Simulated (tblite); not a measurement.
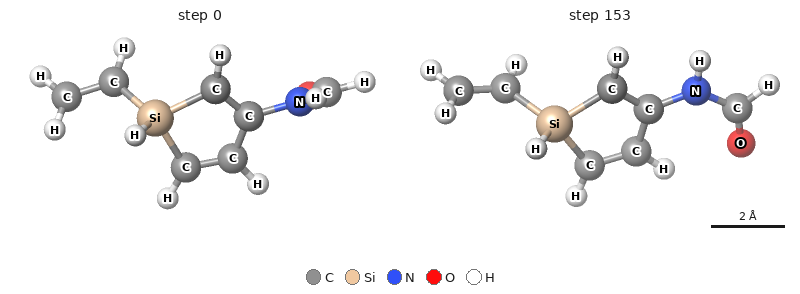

The structure of C$_{7}$H$_{9}$NOSi before (left) and after (right) a relaxation, at one scale.

Style: ball-and-stick. Shown from a free direction.

All numbers below come from GFN2-xTB geometry optimisation, gas phase in tblite 0.8.0. 

Describe what moved and what it gained.

Answer. The O atom moves most after the best rigid fit: 1.76 Å. Largest moves by element: O 1.76 Å, H 1.26 Å, C 0.65 Å, N 0.39 Å, Si 0.19 Å. Some distances before and after: C–Si 1.794 → 1.882 Å, C–N 1.425 → 1.356 Å, C–N 1.456 → 1.398 Å, C–C 1.408 → 1.462 Å. Among the angles between lasting bonds that change: C–N–C 120.4° → 129.2°, N–C–H 117.1° → 110.3°, Si–C–H 124.1° → 117.5°. Groups turn about C–N by about 60°, C–Si by about 35°. After 153 geometry steps the energy has fallen by 85.8 kJ/mol. The run took 2.3 s on 1 thread of Arm Neoverse N1 (shared host).
